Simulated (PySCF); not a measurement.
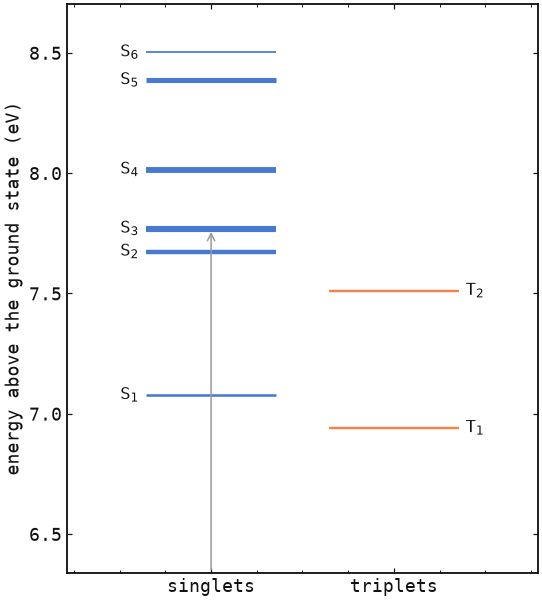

State diagram of C₅H₁₁FO, SMILES CO[C@H](C)CCF. Vertical TDDFT excitations, PBE0/def2-SVPD with PySCF, at a GFN2-xTB geometry (no frequency check), gas phase. Triplets in the Tamm-Dancoff approximation; only the lowest 6 singlets and 2 triplets were computed. Thicker singlet lines are brighter; the arrow marks the brightest. S0, at zero, lies below the range drawn.

How many of the triplet levels drawn lie below S1?

1 of 2 (T1 6.94 eV, T2 7.51 eV; S1 7.08 eV).

What is the vertical gap between S1 and T1?

0.14 eV: S1 at 7.08 eV, T1 at 6.94 eV.

What character does the calculation give T1?

Mainly HOMO → LUMO (93 %).

Caveats: states above the negative HOMO energy depend on the basis; the tight-binding geometry is rougher than a DFT one and adds to the error; one conformer of a flexible molecule; core orbitals are frozen in the response.

Timing: the TDDFT PBE0/def2-SVPD run behind this (18 atoms in its input) needed 32 s (wall time) on one thread of Arm Neoverse V2, with a peak memory of 0.94 GiB. The host was shared with other jobs.
